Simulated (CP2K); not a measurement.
# GFN2-xTB run of BNH4 (SMILES BN)

What is the vertical electron affinity of BNH4 at GFN2-xTB? 

The results are computed with CP2K 2026.2.

1 further run of the same task is left out (set aside as unsound or not needed).

### Step 1. The molecule

The species is BNH4 (6 atoms), meant as a singlet with charge 0. As SMILES, `BN`. The coordinates come from a PBE0-D4/def2-TZVP relaxation.

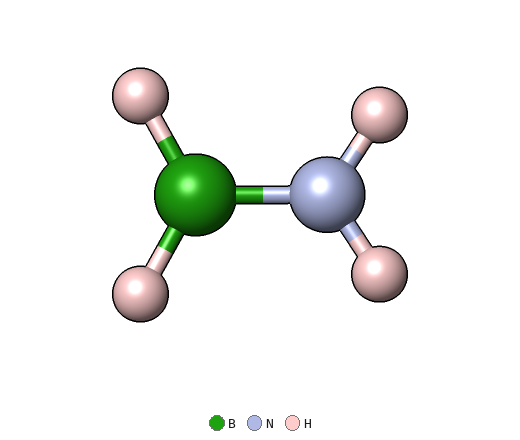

Viewed from a chosen angle; boron green, nitrogen light blue, hydrogen pink.

### Step 2. A single-point energy at GFN2-xTB

molecule.xyz reads:

```xyz
6

B     -0.128200    -0.679600    -0.025600
N      0.146100     0.677400     0.010800
H      0.225800    -1.368000     0.887500
H     -0.712000    -1.128700    -0.969200
H     -0.121600     1.313700    -0.720800
H      0.632000     1.121400     0.771300
```

gas.inp reads:

```
&GLOBAL
   PROJECT_NAME gas
   RUN_TYPE ENERGY
   PRINT_LEVEL MEDIUM
&END GLOBAL
&FORCE_EVAL
   METHOD QUICKSTEP
   &DFT
      ! Quickstep
      &QS
         METHOD XTB
         EPS_DEFAULT 1.0E-10
         &XTB
            GFN_TYPE TBLITE
            &TBLITE
               METHOD GFN2
            &END TBLITE
            CHECK_ATOMIC_CHARGES F
         &END XTB
      &END QS
      ! isolated system
      &POISSON
         PERIODIC NONE
         POISSON_SOLVER ANALYTIC
      &END POISSON
      &SCF
         SCF_GUESS ATOMIC
         EPS_SCF 1.0E-07
         MAX_SCF 150
         ADDED_MOS 4
         &DIAGONALIZATION
            ALGORITHM STANDARD
         &END DIAGONALIZATION
         &MIXING
            METHOD DIRECT_P_MIXING
            ALPHA 0.4
         &END MIXING
      &END SCF
      ! extra output
      &PRINT
         &MOMENTS
            PERIODIC F
            REFERENCE COM
            MAX_MOMENT 1
         &END MOMENTS
         &MO ON
            ENERGIES T
            OCCUPATION_NUMBERS T
            NDIGITS 6
            &EACH
               QS_SCF 0
            &END EACH
            ADD_LAST NUMERIC
         &END MO
         &HIRSHFELD OFF
         &END HIRSHFELD
      &END PRINT
   &END DFT
   &SUBSYS
      &CELL
         ABC 9.3 10.7 9.9
         PERIODIC NONE
      &END CELL
      &TOPOLOGY
         COORD_FILE_NAME molecule.xyz
         COORD_FILE_FORMAT XYZ
         &CENTER_COORDINATES
         &END CENTER_COORDINATES
      &END TOPOLOGY
   &END SUBSYS
&END FORCE_EVAL
```

Launch:

```console
OMP_NUM_THREADS=1 cp2k.psmp -i gas.inp > gas.out 2>&1
```

Log:

```text
CP2K| version string:                                       CP2K version 2026.2
 CP2K| Input file name                                                   gas.inp

 GLOBAL| Basis set file name                                           BASIS_SET
 GLOBAL| Potential file name                                           POTENTIAL
 GLOBAL| Coordinate file name                                       molecule.xyz
 GLOBAL| Method name                                                        CP2K
 GLOBAL| Project name                                                        gas
 GLOBAL| Run type                                                         ENERGY
 GLOBAL| FFT library                                                       FFTW3
 GLOBAL| Diagonalization library                                       ScaLAPACK
 GLOBAL| Global print level                                               MEDIUM
 GLOBAL| Total number of message passing processes                             1
 GLOBAL| Number of threads for this process                                    1
 GLOBAL| CPU model name                                 Intel(R) Xeon(R) 6975P-C

 CELL| Volume [angstrom^3]:                                           985.149000
 CELL| Vector a [angstrom]:       9.300     0.000     0.000   |a| =     9.300000
 CELL| Vector b [angstrom]:       0.000    10.700     0.000   |b| =    10.700000
 CELL| Vector c [angstrom]:       0.000     0.000     9.900   |c| =     9.900000
 CELL| Angle (b,c), alpha [degree]:                                    90.000000
 CELL| Angle (a,c), beta  [degree]:                                    90.000000
 CELL| Angle (a,b), gamma [degree]:                                    90.000000
 CELL| Numerically orthorhombic:                                             YES
 CELL| Periodicity                                                          NONE

 GENERATE|  Preliminary Number of Bonds generated:                             0
 GENERATE|  Achieved consistency in connectivity generation.

                  #####   #####        #     #   #     #       #
                 #     # #     #      #    ##### #     #   # #####  ####
                 #     # #           #       #   ###   #       #   #    #
                 #     #  #####     #        #   #  #  #   #   #   ######
                 #   # #       #   #         #   #   # #   #   #   #
                 #    #  #     #  #          #   #  #  # # #   #    #   #
                  #### #  #####  #           #   ###   ##  #   #     ###

                                   GFN2-xTB
                                 Version 0.0
                            Johann V. Pototschnig

 xTB| Parameter file                                             xTB1_parameters
 xTB| Basis expansion STO-NG                                                   6
 xTB| Basis expansion STO-NG for Hydrogen                                      4
 xTB| Repulsive pair potential accuracy                               0.1000E-09
 xTB| Repulsive enhancement factor                                      0.000000
 xTB| Halogen interaction potential                                            T
 xTB| Halogen interaction potential cutoff radius                         20.000
 xTB| Nonbonded interactions                                                   F
 xTB| vdW potential type:                                              DFTD3(BJ)
 xTB| D3 Dispersion: Parameter                                         dftd3.dat
 xTB| Huckel constants ks kp kd                        1.850     2.250     2.000
 xTB| Huckel constants ksp k2sh                                  2.080     2.850
 xTB| Mataga-Nishimoto exponent                                            2.000
 xTB| Repulsion potential exponent                                         1.500
 xTB| Coordination number scaling kcn(s) kcn(p) kc     0.006    -0.003    -0.005
 xTB| Electronegativity scaling                                           -0.007
 xTB| Halogen potential scaling kxr kx2                          1.300     0.440
 xTB| SCC mixer:                                                       AUTO
 xTB| tblite accuracy:                                                 1.000E+00
 xTB| tblite SCC mixer damping:                                            0.400
 xTB| tblite SCC mixer iterations:                                           250
 xTB| tblite SCC mixer memory:                                               250
 xTB| tblite SCC mixer solver:                                         GVD
 xTB| tblite SCC mixer omega0:                                         1.000E-02
 xTB| tblite SCC mixer min weight:                                     1.000E+00
 xTB| tblite SCC mixer max weight:                                     1.000E+05
 xTB| tblite SCC mixer weight factor:                                  1.000E-02

 ATOMIC KIND INFORMATION

  1. Atomic kind: B                                     Number of atoms:       1

     Orbital Basis Set                                                 B _STO-4G

       Number of orbital shell sets:                                           2
       Number of orbital shells:                                               2
       Number of primitive Cartesian functions:                                8
       Number of Cartesian basis functions:                                    4
       Number of spherical basis functions:                                    4
       Norm type:                                                              3

     AE Potential information for                                          Boron
       Gaussian exponent of the core charge distribution:               2.974420
       Electronic configuration (s p d ...):                       2   1   0   0

  2. Atomic kind: N                                     Number of atoms:       1

     Orbital Basis Set                                                 N _STO-4G

       Number of orbital shell sets:                                           2
       Number of orbital shells:                                               2
       Number of primitive Cartesian functions:                                8
       Number of Cartesian basis functions:                                    4
       Number of spherical basis functions:                                    4
       Norm type:                                                              3

     AE Potential information for                                       Nitrogen
       Gaussian exponent of the core charge distribution:               3.555556
       Electronic configuration (s p d ...):                       2   3   0   0

  3. Atomic kind: H                                     Number of atoms:       4

     Orbital Basis Set                                                 H _STO-3G

       Number of orbital shell sets:                                           1
       Number of orbital shells:                                               1
       Number of primitive Cartesian functions:                                3
       Number of Cartesian basis functions:                                    1
       Number of spherical basis functions:                                    1
       Norm type:                                                              3

     AE Potential information for                                       Hydrogen
       Gaussian exponent of the core charge distribution:              12.500000
       Electronic configuration (s p d ...):                       1   0   0   0

 MOLECULE KIND INFORMATION

 All atoms are their own molecule, skipping detailed information

 TOTAL NUMBERS AND MAXIMUM NUMBERS

  Total number of            - Atomic kinds:                                   3
                             - Atoms:                                          6
                             - Shell sets:                                     8
                             - Shells:                                         8
                             - Primitive Cartesian functions:                 28
                             - Cartesian basis functions:                     12
                             - Spherical basis functions:                     12

  Maximum angular momentum of the orbital basis functions:                     1

 MODULE QUICKSTEP: ATOMIC COORDINATES IN ANGSTROM

   Atom Kind Element         X             Y             Z       Z(eff)     Mass
      1    1 B     5      4.561800      4.697550      4.965250   3.0000  10.8110
      2    2 N     7      4.836100      6.054550      5.001650   5.0000  14.0067
      3    3 H     1      4.915800      4.009150      5.878350   1.0000   1.0079
      4    3 H     1      3.978000      4.248450      4.021650   1.0000   1.0079
      5    3 H     1      4.568400      6.690850      4.270050   1.0000   1.0079
      6    3 H     1      5.322000      6.498550      5.762150   1.0000   1.0079

 SCF PARAMETERS         Density guess:                                    ATOMIC
                        --------------------------------------------------------
                        max_scf:                                             150
                        max_scf_history:                                       0
                        max_diis:                                              4
                        --------------------------------------------------------
                        eps_scf:                                        1.00E-07
                        eps_scf_history:                                0.00E+00
                        eps_diis:                                       1.00E-01
                        eps_eigval:                                     1.00E-05
                        --------------------------------------------------------
                        level_shift [a.u.]:                             0.000000
                        added MOs                                         6    0
                        --------------------------------------------------------
                        Mixing method:                           DIRECT_P_MIXING
                        --------------------------------------------------------
                        Smear method:                                FERMI_DIRAC
                        Electronic temperature [K]:                        300.0
                        Electronic temperature [a.u.]:                  9.50E-04
                        Accuracy threshold:                             1.00E-06
                        --------------------------------------------------------
                        No outer SCF

 PW_GRID| Information for grid number                                          1
 PW_GRID| Cutoff [a.u.]                                                      1.0
 PW_GRID| spherical cutoff:                                                   NO
 PW_GRID|   Bounds   1             -4       3                Points:           8
 PW_GRID|   Bounds   2             -4       4                Points:           9
 PW_GRID|   Bounds   3             -4       4                Points:           9
 PW_GRID| Volume element (a.u.^3)   10.26         Volume (a.u.^3)      6648.1151
 PW_GRID| Grid span                                                    FULLSPACE

 POISSON| Solver                                                        ANALYTIC
 POISSON| Periodicity                                                       NONE

 Extrapolation method: initial_guess

 Number of electrons:                                                         12
 Number of occupied orbitals:                                                  6
 Number of molecular orbitals:                                                12

 Number of orbital functions:                                                 12
 Number of independent orbital functions:                                     12

 SCF WAVEFUNCTION OPTIMIZATION

  Step     Update method      Time    Convergence         Total energy    Change
  ------------------------------------------------------------------------------
     1 TBLite/Diag 0.40E+00    0.0     0.84716045        -5.4946504058 -5.49E+00
     2 TBLite/Diag 0.40E+00    0.0     0.99956870        -5.9970225593 -5.02E-01
     3 TBLite/Diag 0.40E+00    0.0     0.19979024        -6.1915590646 -1.95E-01
     4 TBLite/Diag 0.40E+00    0.0     0.03631636        -6.2036769996 -1.21E-02
     5 TBLite/Diag 0.40E+00    0.0     0.05151400        -6.2120583836 -8.38E-03
     6 TBLite/Diag 0.40E+00    0.0     0.02383205        -6.2134060100 -1.35E-03
     7 TBLite/Diag 0.40E+00    0.0     0.00578656        -6.2134959890 -9.00E-05
     8 TBLite/Diag 0.40E+00    0.0     0.00371780        -6.2135061264 -1.01E-05
     9 TBLite/Diag 0.40E+00    0.0     0.00072451        -6.2135071553 -1.03E-06
    10 TBLite/Diag 0.40E+00    0.0     0.00018526        -6.2135071953 -4.00E-08
    11 TBLite/Diag 0.40E+00    0.0     0.00000461        -6.2135071951  1.82E-10
    12 TBLite/Diag 0.40E+00    0.0     0.00001834        -6.2135071955 -4.17E-10
    13 TBLite/Diag 0.40E+00    0.0     0.00000070        -6.2135071955 -7.06E-13
    14 TBLite/Diag 0.40E+00    0.0     0.00000008        -6.2135071955  8.88E-15

  *** SCF run converged in    14 steps ***

  Core Hamiltonian energy:                                     -6.33191327536521
  Repulsive potential energy:                                   0.08087511703443
  Electrostatic energy:                                         0.03897302932728
  Self-consistent dispersion energy:                           -0.00144211229937
  Non-self consistent dispersion energy:                        0.00000004576857
  Correction for halogen bonding:                               0.00000000000000
  Electronic entropic energy:                                  -0.00000000000000
  Fermi energy:                                                -0.21277894748667

  Total energy:                                                -6.21350719553432
  Total energy (extrapolated to T->0):                         -6.21350719553432

 MULLIKEN POPULATION ANALYSIS

  # Atom   Element   Kind        Atomic population                    Net charge
       1     B          1                 2.766490                      0.233510
       2     N          2                 5.312316                     -0.312316
       3     H          3                 1.119363                     -0.119363
       4     H          3                 1.119354                     -0.119354
       5     H          3                 0.841247                      0.158753
       6     H          3                 0.841229                      0.158771
 # Total charge                          12.000000                      0.000000

 TB_DIPOLE| Dipole type                                             non-periodic
 TB_DIPOLE| Ref. Point [Bohr]       8.90767207      10.29751466       9.42105983
 TB_DIPOLE| Moment [a.u.]           0.12000002       0.59402721       0.01591790
 TB_DIPOLE| Moment [Debye]          0.30500959       1.50986642       0.04045927
 TB_DIPOLE| Derivative [a.u.]       0.00000000       0.00000000       0.00000000

 MO| EIGENVALUES AND OCCUPATION NUMBERS
 MO|
 MO|  Index      Eigenvalue [a.u.]        Eigenvalue [eV]             Occupation
 MO|      1              -0.597832             -16.267846               2.000000
 MO|      2              -0.523778             -14.252731               2.000000
 MO|      3              -0.507309             -13.804587               2.000000
 MO|      4              -0.438604             -11.935031               2.000000
 MO|      5              -0.415676             -11.311112               2.000000
 MO|      6              -0.399793             -10.878915               2.000000
 MO|      7              -0.179194              -4.876127               0.000000
 MO|      8               0.058992               1.605245               0.000000
 MO|      9               0.182698               4.971453               0.000000
 MO|     10               0.305296               8.307525               0.000000
 MO|     11               0.437002              11.891419               0.000000
 MO|     12               0.469785              12.783493               0.000000
 MO| Sum:                                                              12.000000
 MO| E(Fermi):           -0.212779 a.u.         -5.790010 eV
 MO| Band gap:            0.220598 a.u.          6.002787 eV

 ENERGY| Total FORCE_EVAL ( QS ) energy [hartree]             -6.213507195534316

 MEMORY| Estimated peak process memory [MiB]                                 188

 -------------------------------------------------------------------------------
 ----                             MULTIGRID INFO                            ----
 -------------------------------------------------------------------------------
 total grid count     :           380              cutoff [a.u.]            1.00

 -------------------------------------------------------------------------------
 -                                                                             -
 -                                T I M I N G                                  -
 -                                                                             -
 -------------------------------------------------------------------------------
 SUBROUTINE                       CALLS  ASD         SELF TIME        TOTAL TIME
                                MAXIMUM       AVERAGE  MAXIMUM  AVERAGE  MAXIMUM
 CP2K                                 1  1.0    0.003    0.003    0.027    0.027
 qs_energies                          1  2.0    0.000    0.000    0.019    0.019
 scf_env_do_scf                       1  3.0    0.000    0.000    0.016    0.016
 scf_env_do_scf_inner_loop           14  4.0    0.002    0.002    0.016    0.016
 qs_scf_new_mos                      14  5.0    0.000    0.000    0.012    0.012
 calculate_dm_sparse                 15  6.0    0.000    0.000    0.007    0.007
 cp_dbcsr_plus_fm_fm_t               15  7.0    0.000    0.000    0.007    0.007
 dbcsr_multiply_generic              15  8.0    0.000    0.000    0.005    0.005
 copy_dbcsr_to_fm                    29  6.4    0.000    0.000    0.003    0.003
 make_m2s                            30  9.0    0.000    0.000    0.003    0.003
 dbcsr_complete_redistribute         59  8.2    0.001    0.001    0.003    0.003
 qs_init_subsys                       1  2.0    0.001    0.001    0.003    0.003
 eigensolver                         15  6.0    0.000    0.000    0.002    0.002
 qs_diis_b_step                      13  6.0    0.000    0.000    0.002    0.002
 qs_ks_update_qs_env                 14  5.0    0.000    0.000    0.002    0.002
 -------------------------------------------------------------------------------

 -------------------------------------------------------------------------------
```

Wall time 0.84 s (1 thread of Intel Xeon 6975P-C (Granite Rapids), shared host); peak memory 0.19 GiB.

(Continued in part 2 of 2.)
